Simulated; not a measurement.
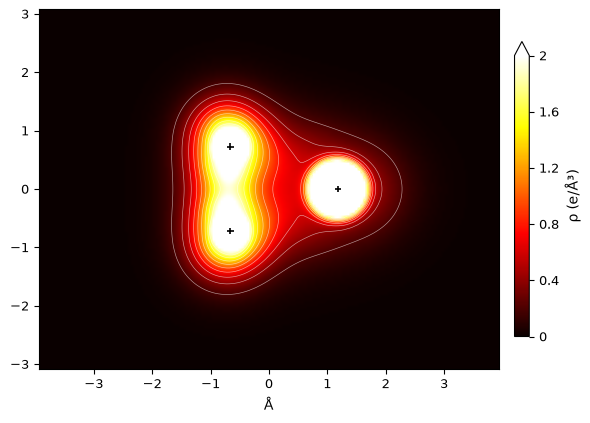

The electron density on a plane through atoms (crosses mark nuclei in the plane).

Theory: isolated molecule in a Gaussian basis; Kohn-Sham density functional theory, functional PBE0.

Candidates:
A. C2H5ClSi (charge +1, doublet)
B. CH2NSb (triplet)
C. FHNSi2 (charge −1)

Question: Which candidate gave the map?

Answer: Candidate A: C2H5ClSi on the plane of atoms C2, C1 and Si4, which holds C and Si. C–C (1.44 Å): ρ is about 1.9 e/Å³ halfway. C–Si (1.98 Å): the density is about 0.72 e/Å³ at the midpoint, with its minimum of 0.65 e/Å³ about 1.2 Å from C.

Run times: 3 timed runs behind this (inputs of 5 to 9 atoms) took 2.4 to 7.5 s of wall time each, on 1 to 2 threads of Intel Xeon 6975P-C (Granite Rapids). The hosts were shared, and the program was a development build.
